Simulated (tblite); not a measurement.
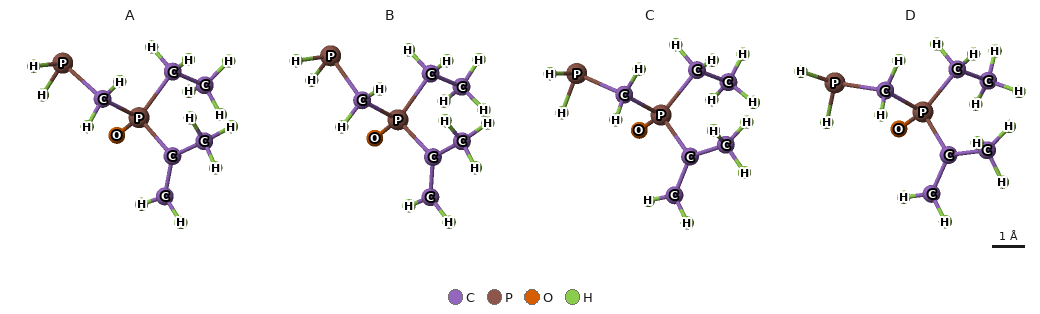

4 geometries from one relaxation of C$_{6}$H$_{14}$OP$_{2}$, in shuffled order. Style: ball-and-stick. Shown at a tilt.

Level of theory: GFN2-xTB geometry optimisation, gas phase (tblite). 

Q: Put them in the order of the run, from the start to the converged end.

A: D, C, A, B. They are steps 0, 34, 65, 151, at +1.337 eV, +0.140 eV, +0.038 eV relative to the last. Over 151 geometry steps the energy falls by 1.337 eV. The atom that moves furthest after the best rigid fit is an H atom (1.34 Å). Largest moves by element: H 1.34 Å, P 1.02 Å, C 0.65 Å, O 0.32 Å. Among the contacts that change: H–P 1.453 → 1.391 Å, C–P 1.791 → 1.840 Å, C–P 1.779 → 1.827 Å, C–H 1.133 → 1.090 Å. Bond angles that change, for instance: H–P–H 112.6° → 92.5°, C–P–H 110.6° → 95.5°, C–P–H 106.2° → 94.8°. Groups turn about C–P by about 45°, C–C by about 35°, C–C by about 20°.
